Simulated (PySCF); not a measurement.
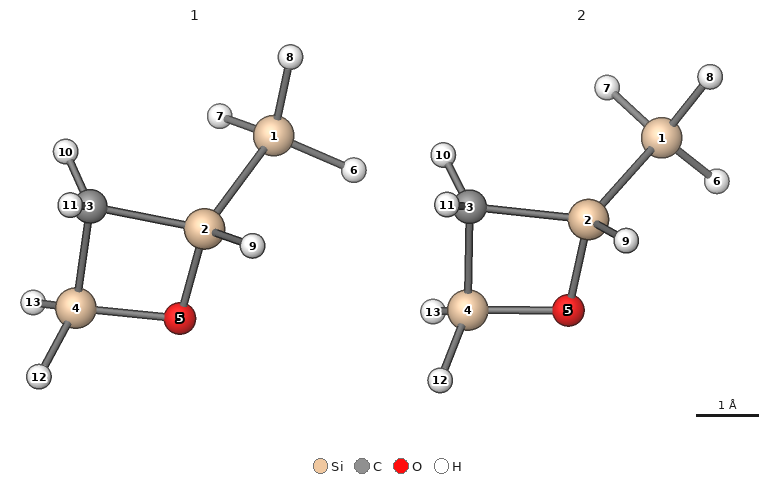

Two geometries of CH8OSi3, drawn at one scale. One is the start of a relaxation, the other its converged end. The picture is a ball-and-stick view, seen from a free direction.

Method: PBE0-D3(BJ)/def2-SVP geometry optimisation, gas phase (PySCF). 

**Which geometry has the lower energy?**

Structure 1 is the relaxed one. The start comes from GFN2-xTB. Its atoms were then displaced at random by about 0.01 Å. The energy falls by 31.5 kJ/mol in 10 geometry steps. H8 moves most after the best rigid fit: 0.62 Å. Largest moves by element: H 0.62 Å, O 0.17 Å, Si 0.17 Å, C 0.13 Å. Near-neighbour distances that change, for instance: Si4–O5 1.630 → 1.700 Å, Si1–H6 1.429 → 1.494 Å, Si4–H13 1.450 → 1.491 Å, Si2–C3 1.942 → 1.905 Å. Bond angles that change, for instance: Si1–Si2–H9 119.2° → 111.7°, O5–Si2–H9 106.0° → 111.2°, Si1–Si2–C3 120.5° → 115.4°. Among other motions, torsion angles change about Si1–Si2 by about 30°.

Run time: the PBE0-D3(BJ)/def2-SVP geometry optimisation behind this (13 atoms in its input) took 58 s of wall time on one thread of Arm Neoverse V2, with a peak memory of 0.51 GiB. The host was shared, so the time is rough.
